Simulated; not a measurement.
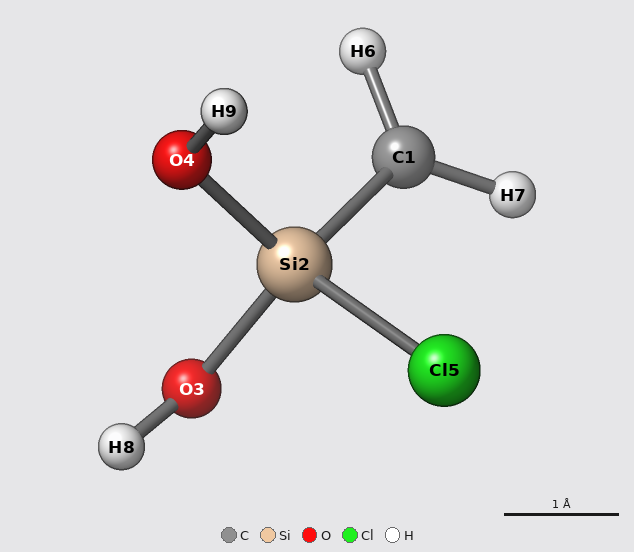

Charge 0, doublet. Computed geometry: PBE0-D4/def2-TZVP optimisation. No frequency run is at hand to confirm it as a minimum.

List the bonds and their lengths.

| bond | length (Å) | order |
| --- | --- | --- |
| C1–Si2 | 1.822 | single |
| C1–H6 | 1.085 | single |
| C1–H7 | 1.084 | single |
| Si2–O3 | 1.625 | single |
| Si2–O4 | 1.634 | single |
| Si2–Cl5 | 2.066 | single |
| O3–H8 | 0.959 | single |
| O4–H9 | 0.958 | single |

The PBE0-D4/def2-TZVP relaxation behind this (9 atoms in its input) took 20 s of wall time on one NVIDIA H100 GPU, with 2 threads of AMD EPYC 7R13. The host and GPU were shared, and the program was a development build.
